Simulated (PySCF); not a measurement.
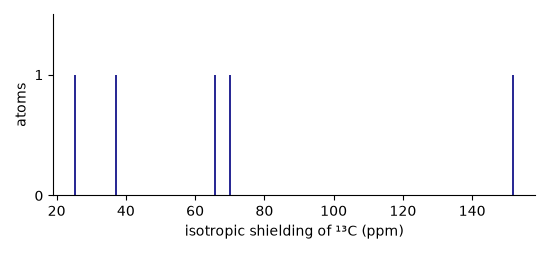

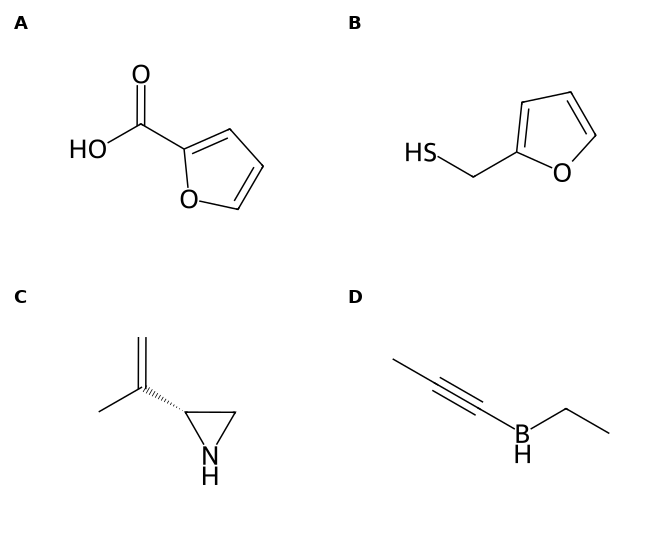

The sticks are computed shieldings of one of the molecules, for one fixed geometry (PBE0-D3(BJ)/def2-SVP) with near-equal lines merged to their mean. Low shielding means a high chemical shift. Method: GIAO PBE/pcSseg-1 NMR shielding, non-relativistic, gas phase (PySCF 2.14.0).

**Match the spectrum to a structure.**

B, `SCc1ccco1`. Its 5 C atoms give lines at 25.3, 37.3, 65.8, 70.0, 151.8 ppm.

Time and hardware: 4 timed runs behind this (PBE/pcSseg-1 NMR shielding; inputs of 12 to 15 atoms) needed 18 to 22 s of wall time each, on one thread (processor not recorded).
